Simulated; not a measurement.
HfH$_{3}$OF$_{3}$: several calculations on one system

### Relaxation

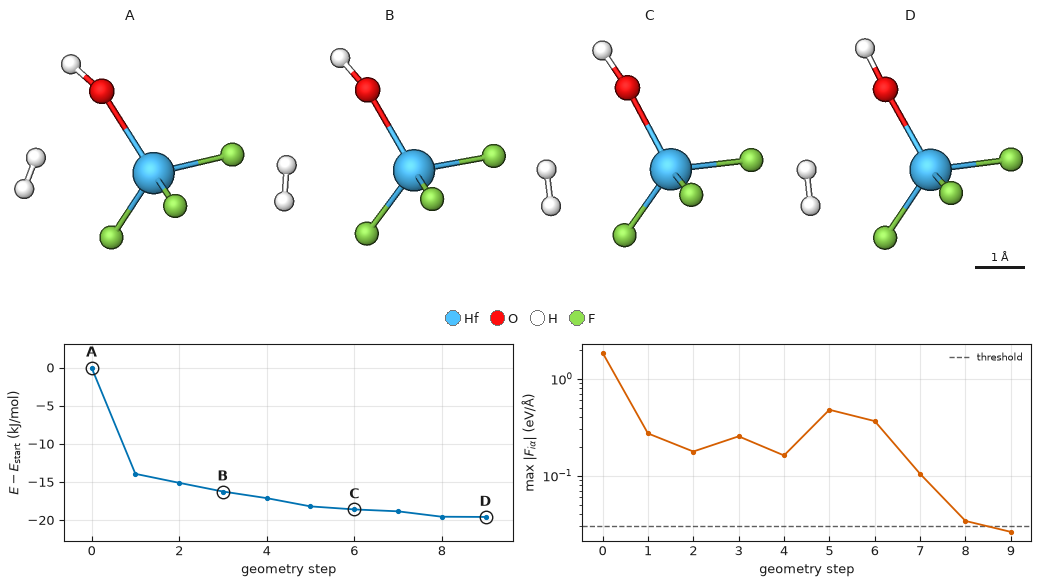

Frames of a relaxation of HfH3OF3, marked on the history of the run. A ball-and-stick model, seen at a tilt.

The run was meant to prepare an end point of a later path (reaction) calculation, from a guessed geometry; whether the relaxed structure still is that end point isn't judged here.

Level of theory: RKS PBE0-D4/def2-SVP.

Input file:
```yaml
crystal:
  periodic: [false, false, false]
  atoms:
    - { symbol: Hf, position_ang: [-0.109969, 0.135517, -0.013746] }
    - { symbol: O, position_ang: [-0.18382, 0.112065, 1.993757] }
    - { symbol: H, position_ang: [-0.69397, -0.170872, 2.755018] }
    - { symbol: F, position_ang: [1.686607, 0.277598, -0.644292] }
    - { symbol: F, position_ang: [-1.057789, 1.663809, -0.637348] }
    - { symbol: F, position_ang: [-0.986076, -1.36969, -0.789451] }
    - { symbol: H, position_ang: [1.347046, -2.221394, 1.257911] }
    - { symbol: H, position_ang: [1.05697, -1.694932, 1.655653] }
basis:
  gaussian: { orbitals: def2-SVP }
hamiltonian:
  xc: pbe0
  dispersion: d4
relax:
  f_tol: 0.03
  max_steps: 50
```

Command:
```bash
dft run input.yaml --threads 2 --pin off --max-ram 3072MiB --backend cpu --events-out ev --progress --plain --runs-dir out
```

### What happens along the run?

After 9 geometry steps the energy has fallen by 19.6 kJ/mol. The largest force component goes from 1.9 to 0.026 eV/Å. H3 moves most after the best rigid fit: 0.46 Å. By element the largest moves are H 0.46 Å, F 0.29 Å, O 0.27 Å, Hf 0.10 Å. Near-neighbour distances that change, for instance: Hf1–H8 2.738 → 2.879 Å, Hf1–O2 2.009 → 1.910 Å, Hf1–H7 3.049 → 2.952 Å, H7–H8 0.721 → 0.761 Å. Among the angles between lasting bonds that change: Hf1–O2–H3 144.7° → 176.7°. From step 0 to 3: H8 moves most (0.27 Å), energy −16.3 kJ/mol. From step 3 to 6: H7 moves most (0.20 Å), energy −2.35 kJ/mol. From step 6 to 9: H3 moves most (0.13 Å), energy −0.99 kJ/mol.

| step | E − E(0), kJ/mol | largest force component, eV/Å |
| --- | --- | --- |
| 0 | 0.00 | 1.8575 |
| 1 | -13.93 | 0.2730 |
| 2 | -15.11 | 0.1775 |
| 3 | -16.25 | 0.2548 |
| 4 | -17.12 | 0.1618 |
| 5 | -18.20 | 0.4791 |
| 6 | -18.60 | 0.3658 |
| 7 | -18.85 | 0.1044 |
| 8 | -19.56 | 0.0341 |
| 9 | -19.59 | 0.0263 |

Limits of the set-up: the start holds two separate molecules, 2.2 Å apart at their closest, whose relative position is a soft coordinate.

### Relaxation

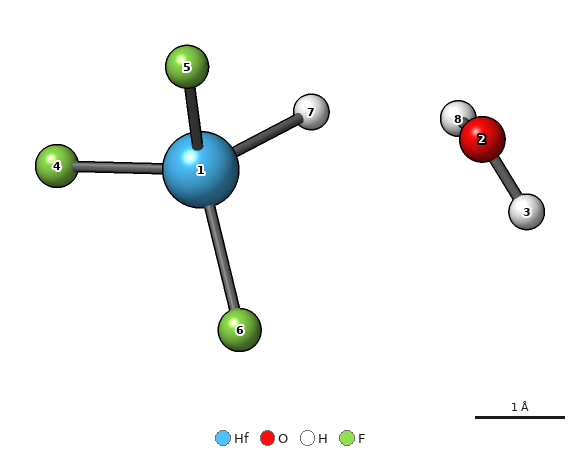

HfH3OF3, before the relaxation. A ball-and-stick model, seen at a tilt.

The run was meant to prepare an end point of a later path (reaction) calculation, from a guessed geometry; whether the relaxed structure still is that end point isn't judged here.

All numbers below come from RKS PBE0-D4/def2-SVP.

Input file:
```yaml
crystal:
  periodic: [false, false, false]
  atoms:
    - { symbol: Hf, position_ang: [0.393002, -0.206852, -0.472142] }
    - { symbol: O, position_ang: [-0.533522, -0.327031, 2.644672] }
    - { symbol: H, position_ang: [-1.036995, -1.121962, 2.867801] }
    - { symbol: F, position_ang: [1.533837, -0.409095, -1.975188] }
    - { symbol: F, position_ang: [-0.06521, 1.629515, -0.297521] }
    - { symbol: F, position_ang: [-1.057917, -1.430462, -0.631601] }
    - { symbol: H, position_ang: [1.443364, -0.744393, 0.954563] }
    - { symbol: H, position_ang: [0.38244, -0.657619, 2.486917] }
basis:
  gaussian: { orbitals: def2-SVP }
hamiltonian:
  xc: pbe0
  dispersion: d4
relax:
  f_tol: 0.03
  max_steps: 50
output:
  orbitals: {}
```

Run as
```bash
dft run input.yaml --threads 2 --pin off --max-ram 3072MiB --backend cpu --events-out ev --progress --plain --runs-dir out
```

Question: Predict the outcome.

Answer: The atom that moves furthest after the best rigid fit is H3 (0.71 Å). By element the largest moves are H 0.71 Å, O 0.63 Å, F 0.45 Å, Hf 0.33 Å. Some distances before and after: Hf1–O2 3.254 → 2.333 Å, Hf1–H3 3.747 → 2.859 Å, Hf1–F6 1.905 → 1.933 Å, O2–H8 0.986 → 0.965 Å. New bonds form, among them: Hf1–O2 (3.25 → 2.33 Å). Bond angles that change, for instance: F4–Hf1–F6 108.9° → 101.5°, F5–Hf1–F6 116.4° → 123.7°, F6–Hf1–H7 108.1° → 114.9°. Over 14 accepted moves (16 points after the start) the energy falls by 63.5 kJ/mol. Largest force component: 0.78 eV/Å at the start, 0.024 eV/Å at the end. The line search rejected the trial steps at points 9, 15 of the run, counted from 0.

Final geometry:

```xyz
8

Hf    0.3884   -0.2657   -0.1523
O    -0.4468   -0.3985    2.0225
H    -1.0357   -1.1517    2.1633
F     1.1125   -0.4243   -1.9092
F     0.0987    1.6144    0.0591
F    -1.0365   -1.5704   -0.2032
H     1.9030   -0.7994    0.7737
H     0.0755   -0.2722    2.8236
```

After the run, drawn alike:

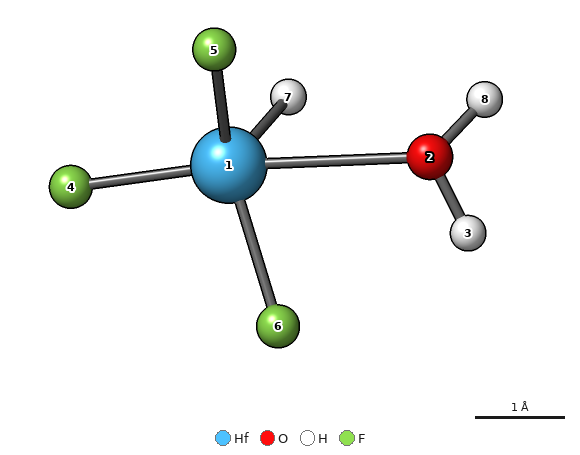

### Path

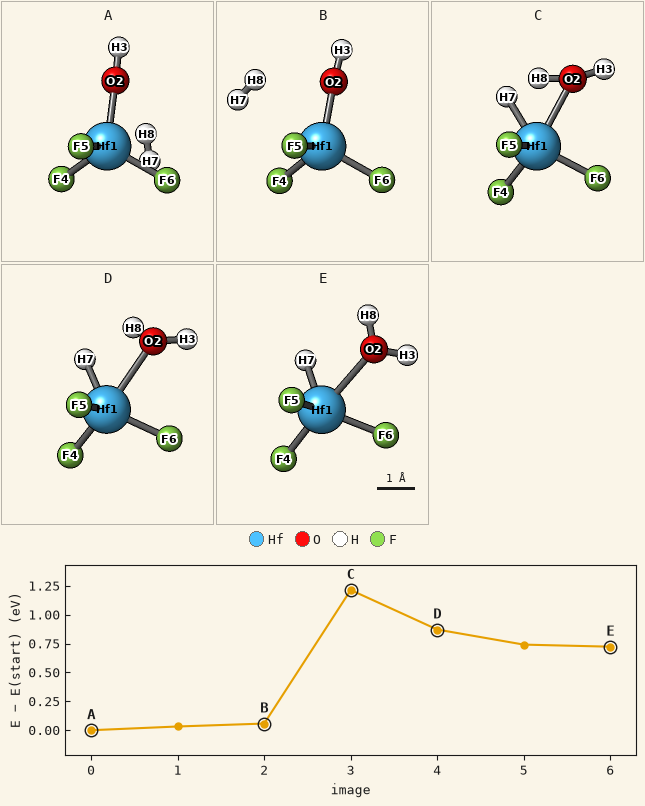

A search for the minimum-energy path of HfH$_{3}$OF$_{3}$, made up at the start of HfHOF3 and H2 by the nudged elastic band. Images are numbered from 0 (start) to 6 (end). Frames A to E are images 0, 2, 3, 4, 6. The picture is a ball-and-stick view, seen from a free direction.

Level of theory: RKS PBE0-D4/def2-SVP. Settings: 5 movable images; climbing image; force threshold 0.05 eV/Å; iteration limit 60; starting path through a guess of the saddle point.

Describe the mechanism and the energy profile.

Answer. Breaking: H7–H8 (0.76 → 1.06 at the top → 2.80 Å). Forming: Hf1–H7 (2.95 → 2.04 at the top → 1.85 Å), O2–H8 (2.72 → 1.20 at the top → 0.96 Å). Forward barrier 1.21 eV, backward barrier 0.49 eV, with image 3 at the top; the reaction energy is +0.72 eV. The band is converged. At the top, the vibrational analysis gives one imaginary mode (1045i cm⁻¹), as a transition state must have.

Limits of the set-up: the start holds two separate molecules, 2.7 Å apart at their closest, whose relative position is a soft coordinate.

Cost: 6.7 min on 2 threads of Arm Neoverse V1, with other jobs on the host, peak memory 0.22 GiB.
